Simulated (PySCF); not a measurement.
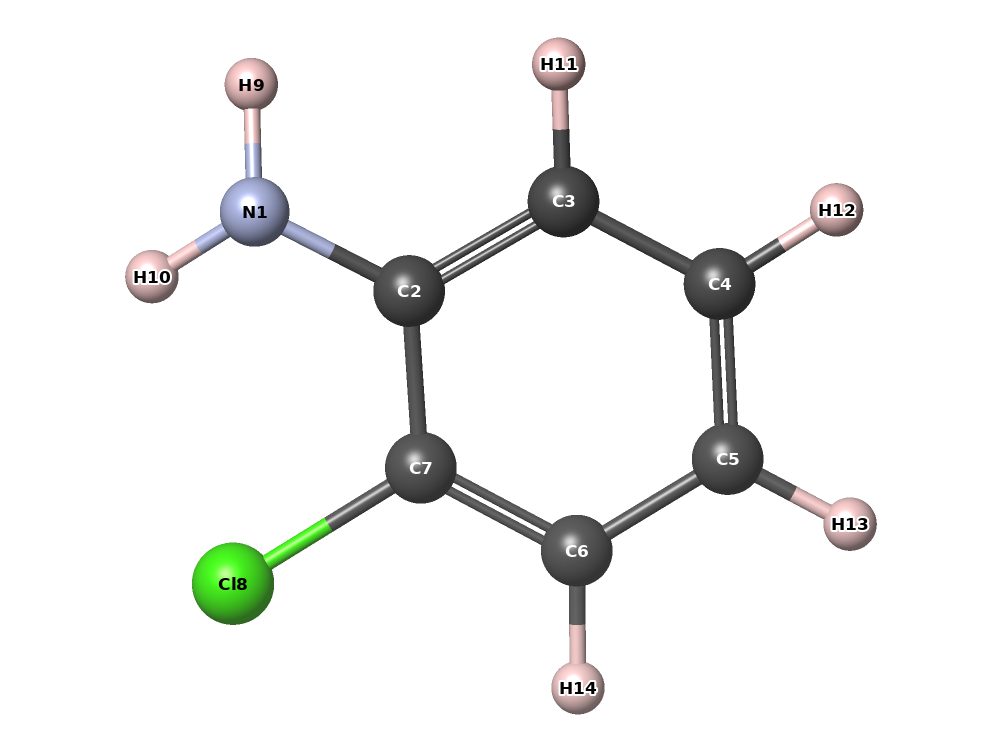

Computed geometry: PBE0-D3(BJ)/def2-SVP optimisation. No frequency run is at hand to confirm it as a minimum.

What is the geometry at C2?

C2 has 3 neighbours (N1 at 1.37, C3 at 1.41, C7 at 1.41 Å); the arrangement is trigonal planar.

Describe the coordination of atom 4.

C4 has 3 neighbours (C3 at 1.39, C5 at 1.39, H12 at 1.09 Å); the arrangement is trigonal planar.

How are the neighbours of atom 6 arranged?

C6 has 3 neighbours (C5 at 1.39, C7 at 1.39, H14 at 1.09 Å); the arrangement is trigonal planar.

Describe the coordination of atom 3.

C3 has 3 neighbours (C2 at 1.41, C4 at 1.39, H11 at 1.09 Å); the arrangement is trigonal planar.

Which bond is the longest?

C7–Cl8, 1.742 Å.

What is the dihedral angle N1–C2–C7–C6?

178° in size, that is anti.

Cost: the PBE0-D3(BJ)/def2-SVP geometry optimisation behind this (14 atoms in its input) needed 43 s of wall time on one thread (processor not recorded).
